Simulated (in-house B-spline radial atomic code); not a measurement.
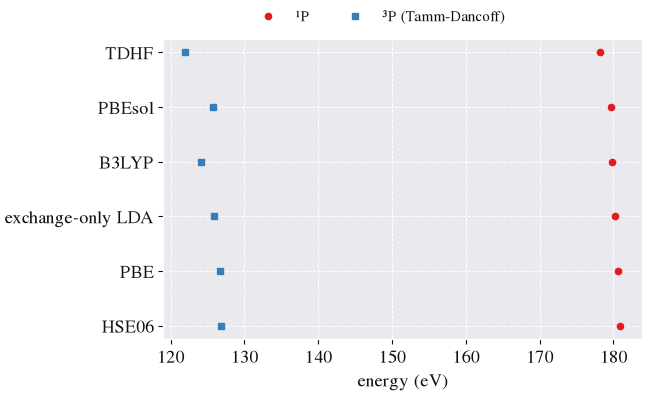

System: Pb⁷⁰⁺ in [Ne] 3s2. All runs are linear response, non-relativistic, without spin-orbit coupling, computed with an in-house B-spline radial code. The plot shows the lowest ¹P (full response) and ³P (Tamm-Dancoff) excitations, 3s→3p, by B3LYP, HSE06, PBE, PBEsol, TDHF and exchange-only LDA.

> How far do the methods spread?

The ¹P energy runs from 178.2 eV (TDHF) to 180.9 eV (HSE06), the ³P energy from 122.0 eV (TDHF) to 126.8 eV (HSE06). The gap between the two (full singlet less Tamm-Dancoff triplet) is smallest for PBE (53.9 eV) and largest for TDHF (56.2 eV). Relativity, absent here, matters at this nuclear charge.

Cost: 6 timed runs behind this needed 0.2 to 0.5 s of wall time each (median 0.3 s), on one thread of Arm Neoverse N1. The hosts were shared, so the times are rough.
